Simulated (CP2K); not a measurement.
**N2O (SMILES N#[N+][O-]) at DFTB2**

What is the energy change on altering one bond length of N2O at DFTB2? 

Program for the calculation: CP2K 2026.2.

7 further runs of the same task are left out: 6 that didn't finish, 1 set aside as unsound or not needed.

### 1 Starting point

N2O: 3 atoms, total charge 0, spin state singlet. SMILES: `N#[N+][O-]`. Geometry: relaxed at PBE0-D4/def2-TZVP.

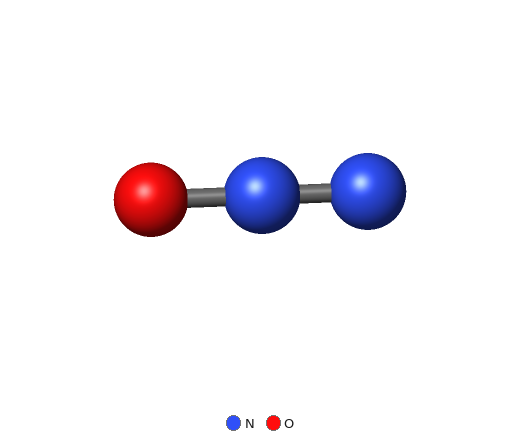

Viewed from a chosen angle; nitrogen blue, oxygen red.

### 2 The energy at DFTB2

qs.inp reads:

```
&GLOBAL
  PROJECT_NAME qs
  RUN_TYPE ENERGY
  PRINT_LEVEL MEDIUM
&END GLOBAL

&FORCE_EVAL
  METHOD QS
  &DFT
    &QS
      METHOD DFTB
      EPS_DEFAULT 1.0E-10
      &DFTB
        SELF_CONSISTENT T
        &PARAMETER
          PARAM_FILE_PATH DFTB/scc
          PARAM_FILE_NAME scc_parameter
          UFF_FORCE_FIELD uff_table
        &END PARAMETER
      &END DFTB
    &END QS
    &POISSON
      PERIODIC NONE
      POISSON_SOLVER ANALYTIC
    &END POISSON
    &SCF
      SCF_GUESS ATOMIC
      EPS_SCF 1.0E-07
      MAX_SCF 40
      &OT
        MINIMIZER CG
        PRECONDITIONER FULL_SINGLE_INVERSE
      &END OT
      &OUTER_SCF
        EPS_SCF 1.0E-07
        MAX_SCF 10
      &END OUTER_SCF
    &END SCF
    &PRINT
      &MOMENTS
        PERIODIC F
        REFERENCE COM
        MAX_MOMENT 1
      &END MOMENTS
      &MO_CUBES
        NLUMO 3
        NHOMO -1
        WRITE_CUBE F
      &END MO_CUBES
      &HIRSHFELD OFF
      &END HIRSHFELD
    &END PRINT
  &END DFT
  &SUBSYS
    &CELL
      ABC 9 10 8.3
      PERIODIC NONE
    &END CELL
    &COORD
      UNIT bohr
      N     -0.9669729     1.8921828    -0.3172850
      N     -0.0158737     0.0311805    -0.0052912
      O      0.9828466    -1.9233632     0.3225762
    &END COORD
    &TOPOLOGY
      &CENTER_COORDINATES
      &END CENTER_COORDINATES
    &END TOPOLOGY
  &END SUBSYS
&END FORCE_EVAL
```

Launch:

```
$ OMP_NUM_THREADS=1 cp2k.psmp -i qs.inp > qs.out 2>&1
```

Output:

```text
CP2K| version string:                                       CP2K version 2026.2
 CP2K| Input file name                                                    qs.inp

 GLOBAL| Basis set file name                                           BASIS_SET
 GLOBAL| Potential file name                                           POTENTIAL
 GLOBAL| Coordinate file name                                      __STD_INPUT__
 GLOBAL| Method name                                                        CP2K
 GLOBAL| Project name                                                         qs
 GLOBAL| Run type                                                         ENERGY
 GLOBAL| FFT library                                                       FFTW3
 GLOBAL| Diagonalization library                                       ScaLAPACK
 GLOBAL| Global print level                                               MEDIUM
 GLOBAL| Total number of message passing processes                             1
 GLOBAL| Number of threads for this process                                    1
 GLOBAL| CPU model name                                            AMD EPYC 9R14

 CELL| Volume [angstrom^3]:                                           747.000000
 CELL| Vector a [angstrom]:       9.000     0.000     0.000   |a| =     9.000000
 CELL| Vector b [angstrom]:       0.000    10.000     0.000   |b| =    10.000000
 CELL| Vector c [angstrom]:       0.000     0.000     8.300   |c| =     8.300000
 CELL| Angle (b,c), alpha [degree]:                                    90.000000
 CELL| Angle (a,c), beta  [degree]:                                    90.000000
 CELL| Angle (a,b), gamma [degree]:                                    90.000000
 CELL| Numerically orthorhombic:                                             YES
 CELL| Periodicity                                                          NONE

 GENERATE|  Preliminary Number of Bonds generated:                             0
 GENERATE|  Achieved consistency in connectivity generation.

 ATOMIC KIND INFORMATION

  1. Atomic kind: N                                     Number of atoms:       2

     AE Potential information for                                       Nitrogen
       Gaussian exponent of the core charge distribution:               3.555556
       Electronic configuration (s p d ...):                       4   3   0   0

  2. Atomic kind: O                                     Number of atoms:       1

     AE Potential information for                                         Oxygen
       Gaussian exponent of the core charge distribution:               3.753049
       Electronic configuration (s p d ...):                       4   4   0   0

 MOLECULE KIND INFORMATION

 All atoms are their own molecule, skipping detailed information

 TOTAL NUMBERS AND MAXIMUM NUMBERS

  Total number of            - Atomic kinds:                                   2
                             - Atoms:                                          3
                             - Shell sets:                                     0
                             - Shells:                                         6
                             - Primitive Cartesian functions:                  0
                             - Cartesian basis functions:                     12
                             - Spherical basis functions:                     12

  Maximum angular momentum of the orbital basis functions:                     1

  LRI_AUX Basis:
  Total number of            - Shell sets:                                     0
                             - Shells:                                         6
                             - Primitive Cartesian functions:                  0
                             - Cartesian basis functions:                     12
                             - Spherical basis functions:                     12
                               Maximum angular momentum                        1

  RI_HXC Basis:
  Total number of            - Shell sets:                                     0
                             - Shells:                                         6
                             - Primitive Cartesian functions:                  0
                             - Cartesian basis functions:                     12
                             - Spherical basis functions:                     12
                               Maximum angular momentum                        1

  AUX_FIT ADMM-Basis:
  Total number of            - Shell sets:                                     0
                             - Shells:                                         6
                             - Primitive Cartesian functions:                  0
                             - Cartesian basis functions:                     12
                             - Spherical basis functions:                     12
                               Maximum angular momentum                        1

  Nuclear Basis:
  Total number of            - Quantum atomic kinds:                           0
                             - Quantum atoms:                                  0
                             - Shell sets:                                     0
                             - Shells:                                         6
                             - Primitive Cartesian functions:                  0
                             - Cartesian basis functions:                     12
                             - Spherical basis functions:                     12
                               Maximum angular momentum                        1

 MODULE QUICKSTEP: ATOMIC COORDINATES IN ANGSTROM

   Atom Kind Element         X             Y             Z       Z(eff)     Mass
      1    1 N     7      3.984100      6.009550      3.980700   5.0000  14.0067
      2    1 N     7      4.487400      5.024750      4.145800   5.0000  14.0067
      3    2 O     8      5.015900      3.990450      4.319300   6.0000  15.9994

 SCF PARAMETERS         Density guess:                                    ATOMIC
                        --------------------------------------------------------
                        max_scf:                                              40
                        max_scf_history:                                       0
                        max_diis:                                              4
                        --------------------------------------------------------
                        eps_scf:                                        1.00E-07
                        eps_scf_history:                                0.00E+00
                        eps_diis:                                       0.00E+00
                        eps_eigval:                                     1.00E-05
                        --------------------------------------------------------
                        level_shift [a.u.]:                             0.000000
                        --------------------------------------------------------
                        Outer loop SCF in use
                        No variables optimised in outer loop
                        eps_scf                                         1.00E-07
                        max_scf                                               10
                        No outer loop optimization
                        step_size                                       5.00E-01

 PW_GRID| Information for grid number                                          1
 PW_GRID| Cutoff [a.u.]                                                      1.0
 PW_GRID| spherical cutoff:                                                   NO
 PW_GRID|   Bounds   1             -4       3                Points:           8
 PW_GRID|   Bounds   2             -4       4                Points:           9
 PW_GRID|   Bounds   3             -4       3                Points:           8
 PW_GRID| Volume element (a.u.^3)   8.752         Volume (a.u.^3)      5041.0059
 PW_GRID| Grid span                                                    FULLSPACE

 POISSON| Solver                                                        ANALYTIC
 POISSON| Periodicity                                                       NONE

 Extrapolation method: initial_guess

 Number of electrons:                                                         16
 Number of occupied orbitals:                                                  8
 Number of molecular orbitals:                                                 8

 Number of orbital functions:                                                 12
 Number of independent orbital functions:                                     12

 SCF WAVEFUNCTION OPTIMIZATION

  ----------------------------------- OT ---------------------------------------
  Minimizer      : CG                  : conjugate gradient
  Preconditioner : FULL_SINGLE_INVERSE : inversion of
                                         H + eS - 2*(Sc)(c^T*H*c+const)(Sc)^T
  Precond_solver : DEFAULT
  Line search    : 2PNT                : 2 energies, one gradient
  stepsize       :    0.08000000                  energy_gap     :    0.08000000
  eps_taylor     :   0.10000E-15                  max_taylor     :             4
  ----------------------------------- OT ---------------------------------------

  Step     Update method      Time    Convergence         Total energy    Change
  ------------------------------------------------------------------------------
     1 OT CG       0.80E-01    0.0     0.45236558        -6.0725280139 -6.07E+00
     - OT LS       0.19E+00    0.0                       -7.3119497761
     2 OT CG       0.19E+00    0.0     0.42174655        -7.1725176477 -1.10E+00
     - OT LS       0.10E-01    0.0                       -4.6427234496
     3 OT CG       0.10E-01    0.0     0.41924506        -7.1756489483 -3.13E-03
     - OT LS       0.41E-01    0.0                       -7.3459159343
     4 OT CG       0.41E-01    0.0     0.28344347        -7.7726217671 -5.97E-01
     - OT LS       0.72E-01    0.0                       -7.9994045800
     5 OT CG       0.72E-01    0.0     0.10881909        -8.0208080418 -2.48E-01
     - OT LS       0.40E-01    0.0                       -8.0244299741
     6 OT CG       0.40E-01    0.0     0.08665789        -8.0318029518 -1.10E-02
     - OT LS       0.47E-01    0.0                       -8.0482473176
     7 OT CG       0.47E-01    0.0     0.02064735        -8.0486316141 -1.68E-02
     - OT LS       0.88E-01    0.0                       -8.0500352454
     8 OT CG       0.88E-01    0.0     0.01458169        -8.0504384458 -1.81E-03
     - OT LS       0.12E+00    0.0                       -8.0515972579
     9 OT CG       0.12E+00    0.0     0.00842286        -8.0516924075 -1.25E-03
     - OT LS       0.77E-01    0.0                       -8.0518645633
    10 OT CG       0.77E-01    0.0     0.00358826        -8.0519530105 -2.61E-04
     - OT LS       0.14E+00    0.0                       -8.0520213071
    11 OT CG       0.14E+00    0.0     0.00171766        -8.0520367074 -8.37E-05
     - OT LS       0.12E+00    0.0                       -8.0520537275
    12 OT CG       0.12E+00    0.0     0.00076496        -8.0520539485 -1.72E-05
     - OT LS       0.97E-01    0.0                       -8.0520565092
    13 OT CG       0.97E-01    0.0     0.00053819        -8.0520566804 -2.73E-06
     - OT LS       0.68E-01    0.0                       -8.0520574415
    14 OT CG       0.68E-01    0.0     0.00016561        -8.0520576214 -9.41E-07
     - OT LS       0.91E-01    0.0                       -8.0520577335
    15 OT CG       0.91E-01    0.0     0.00006496        -8.0520577415 -1.20E-07
     - OT LS       0.82E-01    0.0                       -8.0520577579
    16 OT CG       0.82E-01    0.0     0.00003278        -8.0520577581 -1.66E-08
     - OT LS       0.11E+00    0.0                       -8.0520577633
    17 OT CG       0.11E+00    0.0     0.00001818        -8.0520577636 -5.55E-09
     - OT LS       0.10E+00    0.0                       -8.0520577653
    18 OT CG       0.10E+00    0.0     0.00000659        -8.0520577653 -1.65E-09
     - OT LS       0.86E-01    0.0                       -8.0520577655
    19 OT CG       0.86E-01    0.0     0.00000312        -8.0520577655 -1.80E-10
     - OT LS       0.65E-01    0.0                       -8.0520577655
    20 OT CG       0.65E-01    0.0     0.00000162        -8.0520577655 -3.05E-11
     - OT LS       0.11E+00    0.0                       -8.0520577655
    21 OT CG       0.11E+00    0.0     0.00000063        -8.0520577655 -1.44E-11
     - OT LS       0.92E-01    0.0                       -8.0520577655
    22 OT CG       0.92E-01    0.0     0.00000036        -8.0520577655 -1.76E-12
     - OT LS       0.11E+00    0.0                       -8.0520577655
    23 OT CG       0.11E+00    0.0     0.00000014        -8.0520577655 -6.96E-13
     - OT LS       0.11E+00    0.0                       -8.0520577655
    24 OT CG       0.11E+00    0.0     0.00000008        -8.0520577655 -1.01E-13

  *** SCF run converged in    24 steps ***

  Core Hamiltonian energy:                                     -8.64479014918080
  Repulsive potential energy:                                   0.56618709051356
  Electronic energy:                                            0.02654529315540
  Dispersion energy:                                            0.00000000000000

  Total energy:                                                -8.05205776551184

  outer SCF iter =    1 RMS gradient =   0.81E-07 energy =         -8.0520577655
  outer SCF loop converged in   1 iterations or   47 steps

 MULLIKEN POPULATION ANALYSIS

  # Atom   Element   Kind        Atomic population                    Net charge
       1                1                 5.325997                     -0.325997
       2                1                 4.352542                      0.647458
       3                2                 6.321461                     -0.321461
 # Total charge                          16.000000                      0.000000

 TB_DIPOLE| Dipole type                                             non-periodic
 TB_DIPOLE| Ref. Point [Bohr]       8.54032959       9.37713973       7.85432264
 TB_DIPOLE| Moment [a.u.]          -0.01099463       0.02162937      -0.00368770
 TB_DIPOLE| Moment [Debye]         -0.02794557       0.05497637      -0.00937320
 TB_DIPOLE| Derivative [a.u.]       0.00000000       0.00000000       0.00000000

 *** WARNING in qs_scf_post_tb.F:608 :: Printing of MO cube files not ***
 *** implemented for TB methods.                                      ***

 ENERGY| Total FORCE_EVAL ( QS ) energy [hartree]             -8.052057765511838

 MEMORY| Estimated peak process memory [MiB]                                 188

 -------------------------------------------------------------------------------
 ----                             MULTIGRID INFO                            ----
 -------------------------------------------------------------------------------
 total grid count     :             0              cutoff [a.u.]            1.00

 -------------------------------------------------------------------------------
 -                                                                             -
 -                                T I M I N G                                  -
 -                                                                             -
 -------------------------------------------------------------------------------
 SUBROUTINE                       CALLS  ASD         SELF TIME        TOTAL TIME
                                MAXIMUM       AVERAGE  MAXIMUM  AVERAGE  MAXIMUM
 CP2K                                 1  1.0    0.003    0.003    0.231    0.231
 qs_energies                          1  2.0    0.000    0.000    0.217    0.217
 scf_env_do_scf                       1  3.0    0.000    0.000    0.215    0.215
 scf_env_do_scf_inner_loop           47  4.0    0.001    0.001    0.209    0.209
 qs_scf_new_mos                      47  5.0    0.000    0.000    0.198    0.198
 qs_scf_loop_do_ot                   47  6.0    0.000    0.000    0.198    0.198
 ot_scf_mini                         47  7.0    0.000    0.000    0.186    0.186
 dbcsr_multiply_generic             696  9.8    0.010    0.010    0.173    0.173
 ot_mini                             47  8.0    0.000    0.000    0.090    0.090
 qs_ot_get_derivative                24  9.0    0.000    0.000    0.081    0.081
 make_m2s                          1392 10.8    0.005    0.005    0.081    0.081
 qs_ot_get_p                         48  8.0    0.000    0.000    0.063    0.063
 qs_ot_get_derivative_diag           23 10.0    0.000    0.000    0.061    0.061
 make_images                       1392 11.8    0.015    0.015    0.048    0.048
 multiply_cannon                    696 10.8    0.026    0.026    0.044    0.044
 -------------------------------------------------------------------------------

 -------------------------------------------------------------------------------
```

Wall time 1.1 s (1 thread of AMD EPYC 9R14 (Zen 4), shared host); peak memory 0.19 GiB.

(Continued in part 2 of 2.)
